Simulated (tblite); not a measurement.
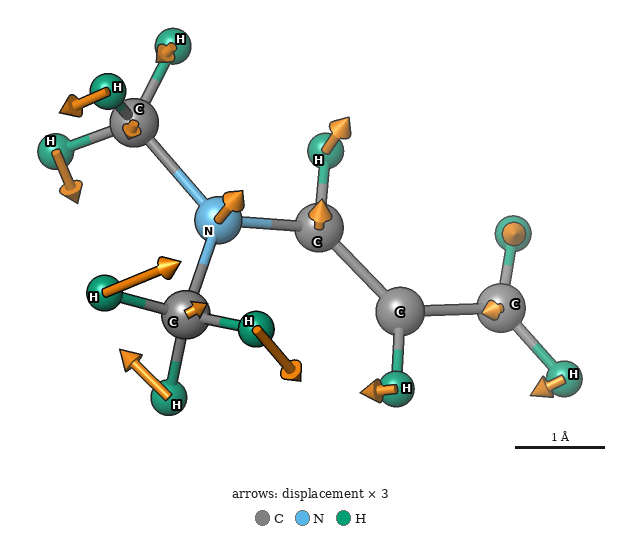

This is a relaxation of C5H10N (multiplicity 2). The starting structure is drawn; orange arrows show the displacements, magnified 3 times. The two geometries are superimposed by the best rigid fit.

The picture is a ball-and-stick view, seen at a tilt.

Theory: tblite, GFN2-xTB geometry optimisation, gas phase. 

> Atoms of which element are displaced furthest, and by how much?

Hydrogen: up to 0.38 Å, against 0.21 Å for nitrogen.

> What did the optimiser do to the structure, and how much energy did it gain?

After 80 geometry steps the energy has fallen by 29.7 kJ/mol. An H atom moves most after the best rigid fit: 0.38 Å. By element the largest moves are H 0.38 Å, N 0.21 Å, C 0.13 Å. Some distances before and after: C–C 1.447 → 1.367 Å, C–C 1.321 → 1.384 Å, C–N 1.473 → 1.439 Å, C–N 1.394 → 1.374 Å. Bond angles that change, for instance: C–N–C 122.7° → 118.5°, N–C–H 110.9° → 114.4°, C–C–N 129.4° → 126.7°. Among other motions, groups turn about C–N by about 20°. The run took 0.4 s on 1 thread of Arm Neoverse V1, on a shared host.
